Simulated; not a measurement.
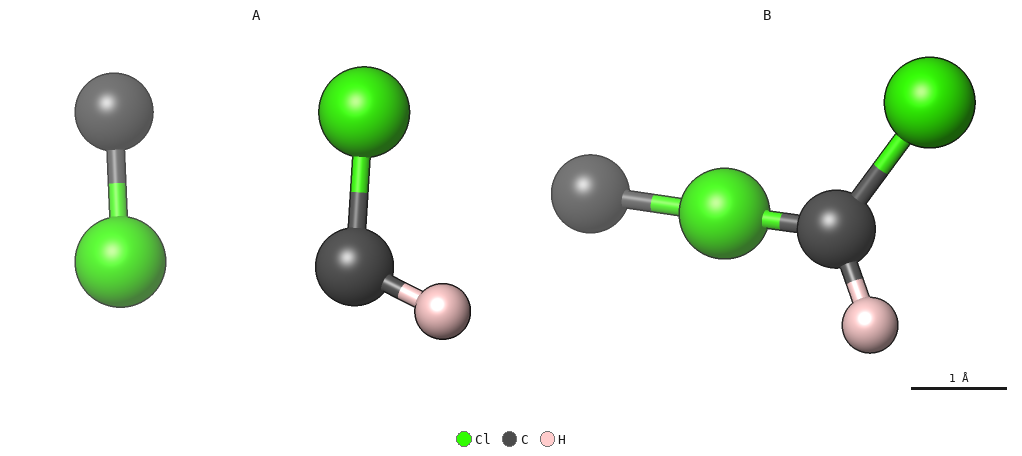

Two geometries of C$_{2}$HCl$_{2}$ (charge +1), drawn at one scale. One is the start of a relaxation, the other its converged end. The picture is a ball-and-stick view, seen at a tilt.

Method: RKS PBE-D4/def2-SVP. (force threshold 0.03 eV/Å; at most 250 steps)

Which of the two is the end point?

Answer. Structure A is the relaxed one. Over 29 accepted moves (34 points after the start) the energy falls by 148.0 kcal/mol. Largest force component: 22 eV/Å at the start, 0.023 eV/Å at the end. The line search rejected the trial steps at points 5, 15, 20, 22, 30 of the run, counted from 0. The atom that moves furthest after the best rigid fit is a Cl atom (1.17 Å). By element the largest moves are Cl 1.17 Å, H 0.96 Å, C 0.94 Å. Near-neighbour distances that change, for instance: Cl–H 2.059 → 3.728 Å, C–Cl 1.290 → 2.674 Å, Cl–Cl 2.593 → 3.165 Å, C–Cl 1.688 → 1.630 Å. Bonds break, among them: C–Cl (1.29 → 2.67 Å). Among the angles between lasting bonds that change: Cl–C–H 120.2° → 112.4°. The run took 29 s on 2 threads of Arm Neoverse V1, on a shared host.
